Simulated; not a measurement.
# Cs on Au(111): change of the work function, part 2 of 3

Aim: the work function of Au(111) at several coverages of Cs (fcc site), and the dipole that each adsorbate carries.

Plane-wave DFT, PBE, built-in PAW.

So far, work function, upper face (eV): step 2 (the clean slab) 5.16.

### 3. Adsorbate added, k-mesh 4×4×1, coverage 0.111 ML

System of this step: Cs/Au(111). The cell holds 37 atoms: 36 Au and 1 Cs. Cell: a = 8.655 Å, b = 8.655 Å, c = 28.834 Å, α = 90.0°, β = 90.0°, γ = 60.0°. Vacuum lies along c.

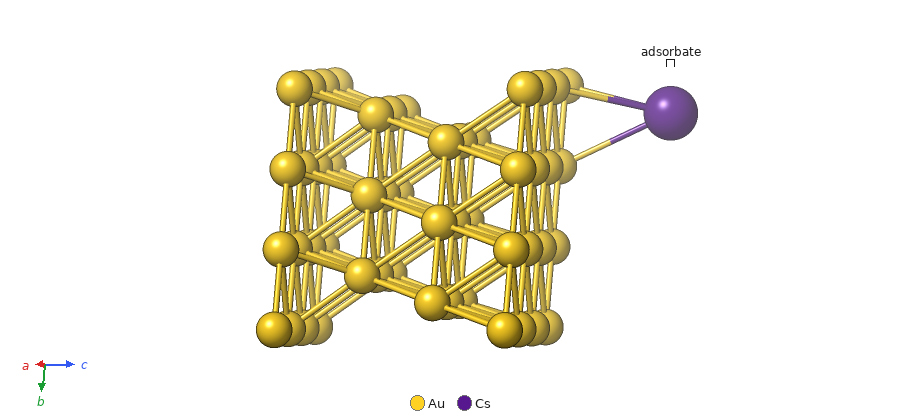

The cell of this step (gold yellow, caesium purple). Some periodic images of atoms are drawn too.

The clean slab as it ended is repeated in the plane and the adsorbate is set on one face; the cell's size fixes the coverage, and the k-mesh shrinks with it to keep the sampling density about even. Adsorbate and upper layers relax, since the dipole depends on the height.

File input.yaml:

```yaml
crystal:
  lattice:
    - [8.6549870016, 0.0, 0.0]
    - [4.3274935008, 7.4954386128, 0.0]
    - [0.0, 0.0, 28.8339810554]
  atoms:
    - { symbol: Au, position: [0.0, 0.0, 0.3121317165] }
    - { symbol: Au, position: [0.1111111111, 0.1111111111, 0.393826613] }
    - { symbol: Au, position: [0.2222222222, 0.2222222222, 0.47834514] }
    - { symbol: Au, position: [0.0, 0.0, 0.5650308724] }
    - { symbol: Au, position: [0.0, 0.3333333333, 0.3121317165] }
    - { symbol: Au, position: [0.1111111111, 0.4444444444, 0.393826613] }
    - { symbol: Au, position: [0.2222222222, 0.5555555556, 0.47834514] }
    - { symbol: Au, position: [0.0, 0.3333333333, 0.5650308724] }
    - { symbol: Au, position: [0.0, 0.6666666667, 0.3121317165] }
    - { symbol: Au, position: [0.1111111111, 0.7777777778, 0.393826613] }
    - { symbol: Au, position: [0.2222222222, 0.8888888889, 0.47834514] }
    - { symbol: Au, position: [0.0, 0.6666666667, 0.5650308724] }
    - { symbol: Au, position: [0.3333333333, 0.0, 0.3121317165] }
    - { symbol: Au, position: [0.4444444444, 0.1111111111, 0.393826613] }
    - { symbol: Au, position: [0.5555555556, 0.2222222222, 0.47834514] }
    - { symbol: Au, position: [0.3333333333, 0.0, 0.5650308724] }
    - { symbol: Au, position: [0.3333333333, 0.3333333333, 0.3121317165] }
    - { symbol: Au, position: [0.4444444444, 0.4444444444, 0.393826613] }
    - { symbol: Au, position: [0.5555555556, 0.5555555556, 0.47834514] }
    - { symbol: Au, position: [0.3333333333, 0.3333333333, 0.5650308724] }
    - { symbol: Au, position: [0.3333333333, 0.6666666667, 0.3121317165] }
    - { symbol: Au, position: [0.4444444444, 0.7777777778, 0.393826613] }
    - { symbol: Au, position: [0.5555555556, 0.8888888889, 0.47834514] }
    - { symbol: Au, position: [0.3333333333, 0.6666666667, 0.5650308724] }
    - { symbol: Au, position: [0.6666666667, 0.0, 0.3121317165] }
    - { symbol: Au, position: [0.7777777778, 0.1111111111, 0.393826613] }
    - { symbol: Au, position: [0.8888888889, 0.2222222222, 0.47834514] }
    - { symbol: Au, position: [0.6666666667, 0.0, 0.5650308724] }
    - { symbol: Au, position: [0.6666666667, 0.3333333333, 0.3121317165] }
    - { symbol: Au, position: [0.7777777778, 0.4444444444, 0.393826613] }
    - { symbol: Au, position: [0.8888888889, 0.5555555556, 0.47834514] }
    - { symbol: Au, position: [0.6666666667, 0.3333333333, 0.5650308724] }
    - { symbol: Au, position: [0.6666666667, 0.6666666667, 0.3121317165] }
    - { symbol: Au, position: [0.7777777778, 0.7777777778, 0.393826613] }
    - { symbol: Au, position: [0.8888888889, 0.8888888889, 0.47834514] }
    - { symbol: Au, position: [0.6666666667, 0.6666666667, 0.5650308724] }
    - { symbol: Cs, position: [0.1111111111, 0.1111111111, 0.6878682835] }
kpoints:
  mp_grid: { grid: [4, 4, 1] }
hamiltonian:
  xc: pbe
scf:
  occupations: { method: fermi_dirac, width: 0.1 }
  convergence: { dr2_threshold: 1.0e-08 }
efield:
  axis: 3
  dipole_correction: true
  ramp_position: 0.97
  ramp_width: 0.06
relax:
  f_tol: 0.02
  max_steps: 60
  constraints:
    - { sites: [0, 1, 4, 5, 8, 9, 12, 13, 16, 17, 20, 21, 24, 25, 28, 29, 32, 33] }
output:
  write_potential: true
  write_density: true
  volumetric_format: npy
```

Launch:

```sh
> dft run input.yaml --threads 4 --pin off --max-ram 16384MiB --backend cpu --events-out ev --progress --plain --runs-dir out
```

Numbers of over 12 decimals in the logs are rounded to 6 here.

Log:

```text
[...]
Crystal: 37 atoms, lattice volume = 1870.545 Å³
Basis set: ecut = 420 eV, 36643 PW (Γ), exchange–correlation on 120×120×400 points (8 copies of the dense FFT grid, shifted against one another)
Bands: 416, of which v1, the nominal top of the filled ones, is band 347 counted from 1 (346 counted from 0)
Symmetry: 6 space group operations
[...]
k-points: 4 of 16 (time reversal used)
[...]
SCF iter   1: F=—  HF=-479042.496110 eV  |F-HF|=—  |Δ(HF+E_count)|=         —  Δρ=2.77e-3  dr2=3.96e0  ethr=1.77e-3  p=1.423 e·Å  D=1.38e-1 V/Å  ΔV_dip=-3.97 eV  dr2_dipole=2.40e-1  V_vac-E_F(+/−)=0.66/4.63 eV  ⟨swp⟩=6.5  Hψ=6621  notcnv=0  defer=98
[...]
SCF iter  11: F=-479042.346388 eV  HF=-479042.346388 eV  |F-HF|=7.57e-9  |Δ(HF+E_count)|=   2.14e-8  Δρ=5.24e-7  dr2=8.85e-9  ethr=1.44e-12  p=1.384 e·Å  D=1.34e-1 V/Å  ΔV_dip=-3.86 eV  dr2_dipole=1.11e-9  V_vac-E_F(+/−)=1.23/5.09 eV  ⟨swp⟩=8.2  Hψ=11482  notcnv=0
SCF 1 converged in 11 iterations: F = -479042.346388 eV  dr2 = 8.85e-9
[...]
relax step   1: F+E_penalty+E_count = -479042.34638782 eV  Δ(F+E_penalty+E_count) = +0.000e0 eV  max|allowed force component| = 7.640e-1 eV/Å  Δτ_max = 0.0000 Å  (11 SCF iters, accepted)
[...]
SCF iter   1: F=—  HF=-479042.465644 eV  |F-HF|=—  |Δ(HF+E_count)|=         —  Δρ=1.41e-3  dr2=5.97e-2  ethr=6.15e-6  p=1.384 e·Å  D=1.34e-1 V/Å  ΔV_dip=-3.86 eV  dr2_dipole=1.46e-2  V_vac-E_F(+/−)=1.24/5.11 eV  ⟨swp⟩=3.0  Hψ=6254  notcnv=0  defer=170
[...]
eigensolver tolerance schedule calibrated: the retry pair's looser diagonalisation under-reported the residual by θ = 0.29 (0.11/decade); ethr = c·dr2/N_el runs at the constant in force after the calibration composes with the one it found (an armed cap, an earlier calibration), c = 8.9e-2
[...]
SCF iter   2: F=—  HF=-479042.464433 eV  |F-HF|=—  |Δ(HF+E_count)|=   1.21e-3  Δρ=9.30e-4  dr2=4.86e-2  ethr=6.15e-6  p=1.357 e·Å  D=1.31e-1 V/Å  ΔV_dip=-3.78 eV  dr2_dipole=7.35e-3  V_vac-E_F(+/−)=1.32/5.10 eV  ⟨swp⟩=2.2  Hψ=2565  notcnv=0  defer=170
[...]
SCF iter   9: F=-479042.454677 eV  HF=-479042.454677 eV  |F-HF|=2.91e-10  |Δ(HF+E_count)|=   3.03e-8  Δρ=3.17e-7  dr2=5.45e-9  ethr=1.29e-12  p=1.342 e·Å  D=1.30e-1 V/Å  ΔV_dip=-3.74 eV  dr2_dipole=1.67e-10  V_vac-E_F(+/−)=1.36/5.10 eV  ⟨swp⟩=10.0  Hψ=10692  notcnv=0
SCF 2 converged in 9 iterations: F = -479042.454677 eV  dr2 = 5.45e-9
relax step   2: F+E_penalty+E_count = -479042.45467661 eV  Δ(F+E_penalty+E_count) = -1.083e-1 eV  max|allowed force component| = 6.578e-1 eV/Å  Δτ_max = 0.1274 Å  (9 SCF iters, accepted)
SCF iter   1: F=—  HF=-479042.565069 eV  |F-HF|=—  |Δ(HF+E_count)|=         —  Δρ=7.92e-4  dr2=2.55e-2  ethr=8.85e-5  p=1.342 e·Å  D=1.30e-1 V/Å  ΔV_dip=-3.74 eV  dr2_dipole=8.00e-3  V_vac-E_F(+/−)=1.36/5.10 eV  ⟨swp⟩=6.5  Hψ=4558  notcnv=0  defer=69
[...]
SCF iter   9: F=-479042.563020 eV  HF=-479042.563020 eV  |F-HF|=1.86e-9  |Δ(HF+E_count)|=   2.01e-8  Δρ=1.76e-7  dr2=1.55e-9  ethr=1.44e-12  p=1.232 e·Å  D=1.19e-1 V/Å  ΔV_dip=-3.44 eV  dr2_dipole=2.69e-11  V_vac-E_F(+/−)=1.67/5.10 eV  ⟨swp⟩=9.5  Hψ=10611  notcnv=0
SCF 3 converged in 9 iterations: F = -479042.563020 eV  dr2 = 1.55e-9
relax step   3: F+E_penalty+E_count = -479042.56301972 eV  Δ(F+E_penalty+E_count) = -1.083e-1 eV  max|allowed force component| = 3.154e-1 eV/Å  Δτ_max = 0.1994 Å  (9 SCF iters, accepted)
[...]
relax step   4: F+E_penalty+E_count = -479042.58734767 eV  Δ(F+E_penalty+E_count) = -2.433e-2 eV  max|allowed force component| = 9.644e-2 eV/Å  Δτ_max = 0.1939 Å  (9 SCF iters, accepted)
[...]
relax step   5: F+E_penalty+E_count = -479042.58979968 eV  Δ(F+E_penalty+E_count) = -2.452e-3 eV  max|allowed force component| = 2.240e-2 eV/Å  Δτ_max = 0.0241 Å  (8 SCF iters, accepted)
SCF iter   1: F=—  HF=-479042.590292 eV  |F-HF|=—  |Δ(HF+E_count)|=         —  Δρ=1.31e-4  dr2=2.83e-4  ethr=6.54e-7  p=1.145 e·Å  D=1.11e-1 V/Å  ΔV_dip=-3.19 eV  dr2_dipole=9.94e-6  V_vac-E_F(+/−)=1.91/5.10 eV  ⟨swp⟩=5.0  Hψ=3968  notcnv=0  defer=82
[...]
SCF iter   6: F=-479042.590192 eV  HF=-479042.590192 eV  |F-HF|=7.10e-9  |Δ(HF+E_count)|=   6.61e-8  Δρ=4.97e-7  dr2=9.39e-9  ethr=1.44e-12  p=1.141 e·Å  D=1.10e-1 V/Å  ΔV_dip=-3.18 eV  dr2_dipole=1.32e-9  V_vac-E_F(+/−)=1.92/5.10 eV  ⟨swp⟩=8.0  Hψ=11720  notcnv=0
SCF 6 converged in 6 iterations: F = -479042.590192 eV  dr2 = 9.39e-9
relax step   6: F+E_penalty+E_count = -479042.59019218 eV  Δ(F+E_penalty+E_count) = -3.925e-4 eV  max|allowed force component| = 6.630e-3 eV/Å  Δτ_max = 0.0066 Å  (6 SCF iters, accepted)
NSCF: frozen V_eff on 4 k-points
[...]
WARN: The output density's exchange-correlation potential varies sharply where the density is thin. Do not read a vacuum level from v_tot or v_xc, or from such a field of the output density. On a cell that repeats whose density bears no net charge and no dipole along the vacuum's axis use v_es (v_loc + v_h of the components); under efield.dipole_correction with no amplitude use v_es + v_field, which holds any externa [...]
SCF converged after 6 iterations
Free energy (F): -479042.590192 eV
[...]
Internal energy: -479041.955528 eV  (E = F + TS)
E sigma→0 (E₀):  -479042.272860 eV
Entropy (-TS):   -0.634664 eV (-17.153 meV/atom)
Fermi energy:    4.666277 eV
Dipole field:    D = 0.110404 V/Å  (p = 1.141278 e·Å, saw-weighted, corrected)
Work function:   Φ+ = 1.9179 eV   Φ− = 5.1013 eV
[...]
--- Forces (eV/Å), atoms counted from 1 ---
  atom   1  Au     0.00288930     0.00166814    -0.48428051
  atom   2  Au    -0.00000000    -0.00000000     0.44479255
  atom   3  Au     0.00233025     0.00134537    -0.00029477
  atom   4  Au     0.00236195     0.00136367     0.00197776
  atom   5  Au     0.00000000    -0.00333627    -0.48428051
  atom   6  Au     0.01748817     0.01170510     0.48282957
  atom   7  Au     0.00043153    -0.00024914    -0.00170294
  atom   8  Au    -0.00000000    -0.00272734     0.00197776
  atom   9  Au    -0.00292007     0.00168590    -0.47408267
  atom  10  Au    -0.00139283    -0.02099775     0.48282957
  atom  11  Au    -0.00000000    -0.00269074    -0.00029477
  atom  12  Au     0.00040599    -0.00023440     0.00085283
  atom  13  Au    -0.00288930     0.00166814    -0.48428051
  atom  14  Au     0.01888100     0.00929265     0.48282957
  atom  15  Au    -0.00000000     0.00049828    -0.00170294
  atom  16  Au    -0.00236195     0.00136367     0.00197776
  atom  17  Au    -0.00069067    -0.00039876    -0.47378135
  atom  18  Au    -0.00000000     0.00000000     0.52234067
  atom  19  Au    -0.00043153    -0.00024914    -0.00170294
  atom  20  Au    -0.00114344    -0.00066016    -0.00056802
  atom  21  Au     0.00000000     0.00079752    -0.47378135
  atom  22  Au     0.00139283    -0.02099775     0.48282957
  atom  23  Au     0.00574215    -0.00331523    -0.00392209
  atom  24  Au    -0.00000000     0.00132033    -0.00056802
  atom  25  Au     0.00000000    -0.00337181    -0.47408267
  atom  26  Au    -0.01888100     0.00929265     0.48282957
  atom  27  Au    -0.00233025     0.00134537    -0.00029477
  atom  28  Au    -0.00000000     0.00046879     0.00085283
  atom  29  Au     0.00069067    -0.00039876    -0.47378135
  atom  30  Au    -0.01748817     0.01170510     0.48282957
  atom  31  Au     0.00000000     0.00663047    -0.00392209
  atom  32  Au     0.00114344    -0.00066016    -0.00056802
  atom  33  Au     0.00292007     0.00168590    -0.47408267
  atom  34  Au    -0.00000000    -0.00000000     0.44479530
  atom  35  Au    -0.00574215    -0.00331523    -0.00392209
  atom  36  Au    -0.00040599    -0.00023440     0.00085283
  atom  37  Cs     0.00000000    -0.00000000    -0.00165664
  max |Σ_I F_I| component: 1.56e-4 eV/Å
--- Band table (eV) ---
  k-point 0: bands = [... 343 lower, 3.1360, 3.7352, 3.7352, 3.7886, 3.7930, 3.7930, 3.7983, 4.4813, ... 65 higher]
  k-point 1: bands = [... 343 lower, 3.5678, 3.5838, 3.5900, 3.7628, 4.6634, 4.6763, 4.9850, 5.0244, ... 65 higher]
  k-point 2: bands = [... 343 lower, 4.6504, 4.6513, 4.6565, 4.6582, 5.1873, 5.1880, 5.1915, 5.1990, ... 65 higher]
  k-point 3: bands = [... 343 lower, 4.6529, 4.6595, 4.6655, 4.6856, 4.7580, 4.7697, 5.1908, 5.2124, ... 65 higher]
--- Relaxed structure (6 steps of the walk, 6 accepted, 0 SCFs on fresh bases) ---
  F+E_penalty+E_count = -479042.59019218 eV   max|allowed force component| = 6.630e-3 eV/Å
  atoms:
    - { symbol: Au, position: [1.111111328069972e-11, 1.1111113280699722e-11, 0.3121317165] }
    - { symbol: Au, position: [0.111111, 0.111111, 0.393827] }
    - { symbol: Au, position: [0.222576, 0.222576, 0.478113] }
    - { symbol: Au, position: [-0.00128096, -0.00128096, 0.564373] }
    - { symbol: Au, position: [1.1111084274872951e-11, 0.333333, 0.3121317165] }
    - { symbol: Au, position: [0.111111, 0.444444, 0.393827] }
    - { symbol: Au, position: [0.222562, 0.555386, 0.479133] }
    - { symbol: Au, position: [-0.00128096, 0.335895, 0.564373] }
    - { symbol: Au, position: [-2.2222224060897133e-11, 0.666667, 0.3121317165] }
    - { symbol: Au, position: [0.111111, 0.777778, 0.393827] }
    - { symbol: Au, position: [0.222576, 0.888181, 0.478113] }
    - { symbol: Au, position: [0.00014092, 0.666596, 0.567193] }
    - { symbol: Au, position: [0.333333, 1.1111113280699722e-11, 0.3121317165] }
    - { symbol: Au, position: [0.444444, 0.111111, 0.393827] }
    - { symbol: Au, position: [0.555386, 0.222562, 0.479133] }
    - { symbol: Au, position: [0.335895, -0.00128096, 0.564373] }
    - { symbol: Au, position: [0.333333, 0.333333, 0.3121317165] }
    - { symbol: Au, position: [0.444444, 0.444444, 0.393827] }
    - { symbol: Au, position: [0.555386, 0.555386, 0.479133] }
    - { symbol: Au, position: [0.333380, 0.333380, 0.567494] }
    - { symbol: Au, position: [0.333333, 0.666667, 0.3121317165] }
    - { symbol: Au, position: [0.444444, 0.777778, 0.393827] }
    - { symbol: Au, position: [0.556415, 0.888459, 0.478333] }
    - { symbol: Au, position: [0.333380, 0.666573, 0.567494] }
    - { symbol: Au, position: [0.666667, -2.2222204306928902e-11, 0.3121317165] }
    - { symbol: Au, position: [0.777778, 0.111111, 0.393827] }
    - { symbol: Au, position: [0.888181, 0.222576, 0.478113] }
    - { symbol: Au, position: [0.666596, 0.00014092, 0.567193] }
    - { symbol: Au, position: [0.666667, 0.333333, 0.3121317165] }
    - { symbol: Au, position: [0.777778, 0.444444, 0.393827] }
    - { symbol: Au, position: [0.888459, 0.556415, 0.478333] }
    - { symbol: Au, position: [0.666573, 0.333380, 0.567494] }
    - { symbol: Au, position: [0.666667, 0.666667, 0.3121317165] }
    - { symbol: Au, position: [0.777778, 0.777778, 0.393827] }
    - { symbol: Au, position: [0.888459, 0.888459, 0.478333] }
    - { symbol: Au, position: [0.666596, 0.666596, 0.567193] }
    - { symbol: Cs, position: [0.111111, 0.111111, 0.670500] }
```

Run time: 20 min. Hardware: 4 threads of Arm Neoverse V1, shared host; peak memory 10 GiB; 59 min of CPU time.

Relaxation path:

```tsv
step	energy less that of the first step (eV)	largest force component (eV/Å)
1	0.0000	0.7640
2	-0.1083	0.6578
3	-0.2166	0.3154
4	-0.2410	0.0964
5	-0.2434	0.0224
6	-0.2438	0.0066
```

The run keeps the 6 symmetry operations that it works with, so distortions that break them were not tested.

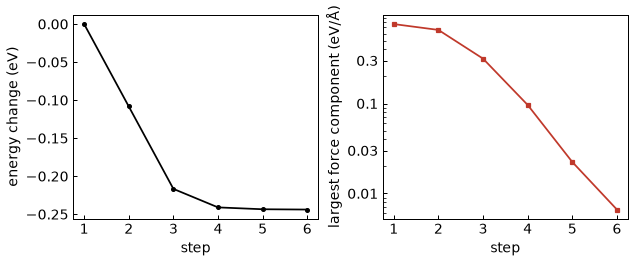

Energy and largest force along the relaxation.

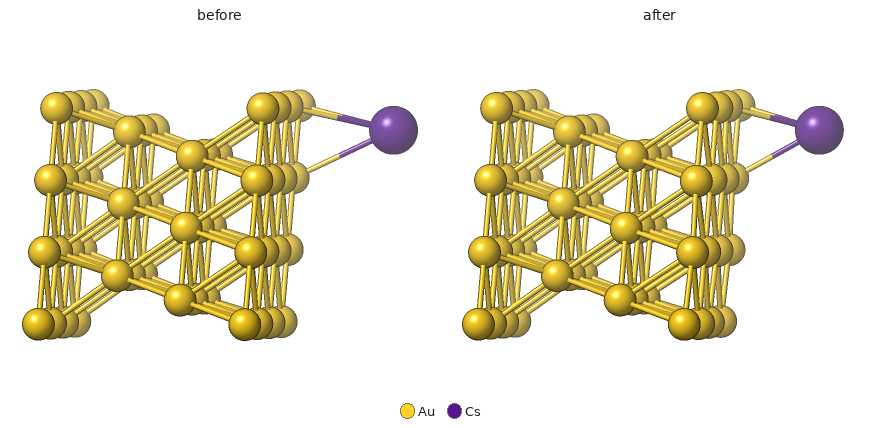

The structure before and after the relaxation, drawn at the same scale.

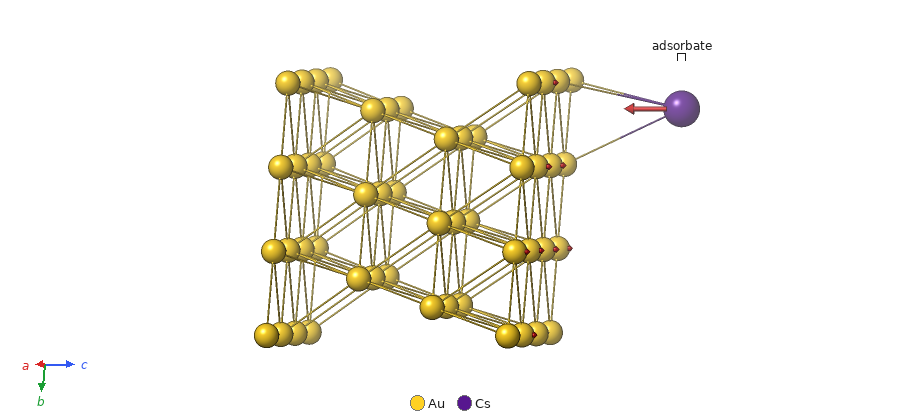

Displacements in the relaxation, exaggerated; the longest in the cell stands for 0.50 Å. Some periodic images of atoms are drawn too.

The atoms that moved most (Å):

```tsv
atom	dx	dy	dz	length
Cs37	0.000	0.000	-0.501	0.501
Au24	0.000	-0.001	0.071	0.071
Au20	0.001	0.000	0.071	0.071
Au32	-0.001	0.000	0.071	0.071
Au36	-0.001	-0.001	0.062	0.062
Au12	0.001	-0.001	0.062	0.062
Au28	0.000	0.001	0.062	0.062
Au16	0.017	-0.010	-0.019	0.027
```

The relaxed structure:

```
Au Cs
1.0
     8.65499    0.00000    0.00000
     4.32749    7.49544    0.00000
     0.00000    0.00000   28.83398
Au Cs
36 1
Cartesian
  0.0000 0.0000 9.0000
  1.4425 0.8328 11.3556
  2.8896 1.6683 13.7859
  -0.0166 -0.0096 16.2731
  1.4425 2.4985 9.0000
  2.8850 3.3313 11.3556
  4.3297 4.1629 13.8153
  1.4425 2.5177 16.2731
  2.8850 4.9970 9.0000
  4.3275 5.8298 11.3556
  5.7700 6.6573 13.7859
  2.8859 4.9964 16.3544
  2.8850 0.0000 9.0000
  4.3275 0.8328 11.3556
  5.7700 1.6682 13.8153
  2.9016 -0.0096 16.2731
  4.3275 2.4985 9.0000
  5.7700 3.3313 11.3556
  7.2103 4.1629 13.8153
  4.3281 2.4988 16.3631
  5.7700 4.9970 9.0000
  7.2125 5.8298 11.3556
  8.6606 6.6594 13.7923
  5.7700 4.9963 16.3631
  5.7700 0.0000 9.0000
  7.2125 0.8328 11.3556
  8.6504 1.6683 13.7859
  5.7700 0.0011 16.3544
  7.2125 2.4985 9.0000
  8.6550 3.3313 11.3556
  10.0975 4.1706 13.7923
  7.2119 2.4988 16.3631
  8.6550 4.9970 9.0000
  10.0975 5.8298 11.3556
  11.5344 6.6594 13.7923
  8.6541 4.9964 16.3544
  1.4425 0.8328 19.3332
```

This step gave:

```
energy at zero smearing        : -479042.2729 eV
work function, upper face      : 1.918 eV
work function, lower face      : 5.101 eV
dipole along the normal        : 1.141 e·Å
step between the vacuum levels : -3.183 eV
```

Running mean over 2.356 Å of the planar mean; the ramp of the sawtooth is left out. Table of electron's electrostatic potential energy less the Fermi level by z:

```tsv
z (Å)	electron's electrostatic potential energy less the Fermi level (eV)
5.0	5.10
7.5	1.09
10.0	-8.64
12.5	-7.93
15.0	-7.02
17.5	-2.59
20.0	1.19
22.5	1.91
25.0	1.92
```

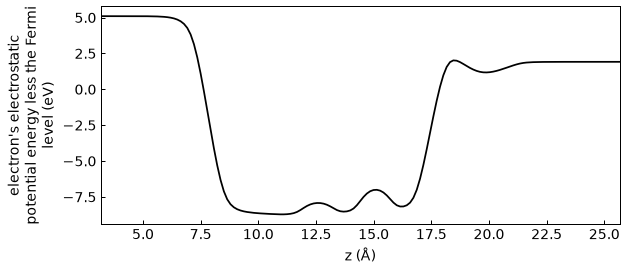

Electron's electrostatic potential energy less the Fermi level against z.

The relaxation took 6 steps and lowered the energy by 0.24 eV; the largest force on the free atoms ends at 0.0066 eV/Å.

The covered face has 1.92 eV, -3.24 eV against the clean one; the bare back face has moved by +0.01 eV, a measure of how thin the slab is.

(Continued in part 3 of 3.)

[Logs are printed without paths, hosts, clocks, repeated set-up lines and the standing remarks that a program may print on its own settings, such as how far it seeks lower states.]

[Hosts, paths, dates, database ids (printed as entryN), source tags and the programs' standing remarks are cut or masked in the printed files.]

[Maps of the electrostatic potential energy from the program leave out the sawtooth potential of an applied field or a dipole correction, so their vacuum need not be flat; planar profiles and work functions include it.]
